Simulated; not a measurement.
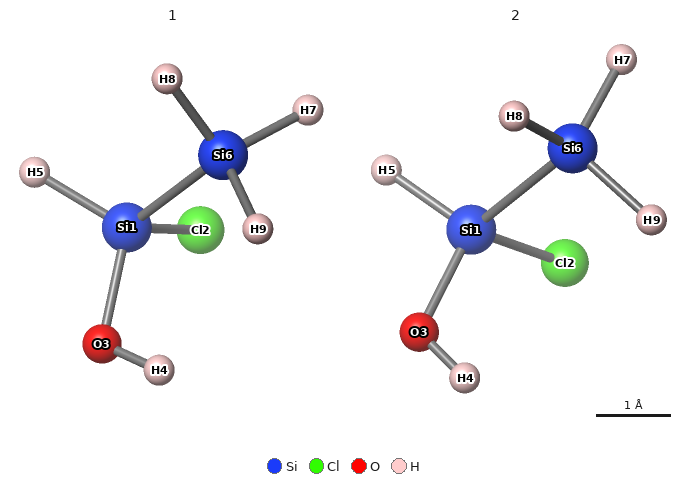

Two geometries of Si2H5OCl, drawn at one scale. One is the start of a relaxation, the other its converged end. A ball-and-stick model, seen from a free direction.

Level of theory: RKS PBE-D4/def2-SVP. Settings: no spin polarisation; force threshold 0.02 eV/Å; at most 40 steps.

Q: Which of the two is the end point?

A: Structure 2 is the relaxed one. The run prepares the start of a later molecular dynamics calculation, from a guessed geometry. H9 moves most after the best rigid fit: 0.85 Å. Largest moves by element: H 0.85 Å, Cl 0.58 Å, O 0.40 Å, Si 0.13 Å. Among the contacts that change: Si1–Si6 2.218 → 2.353 Å, Si6–H8 1.460 → 1.506 Å, Si1–H5 1.459 → 1.497 Å, O3–H4 1.010 → 0.974 Å. Bond angles that change, for instance: Si1–O3–H4 109.5° → 115.4°, H5–Si1–Si6 109.5° → 115.3°, O3–Si1–H5 109.5° → 104.7°. Among other motions, groups turn about Si1–Si6 by about 50°, Si1–O3 by about 25°. After 14 geometry steps the energy has fallen by 0.353 eV. Largest force component: 1.5 eV/Å at the start, 0.014 eV/Å at the end. The run took 23 s on 2 threads of Intel(R) Xeon(R) Platinum 8375C CPU @ 2.90GHz (Ice Lake), with other jobs on the host, peak memory 0.15 GiB.
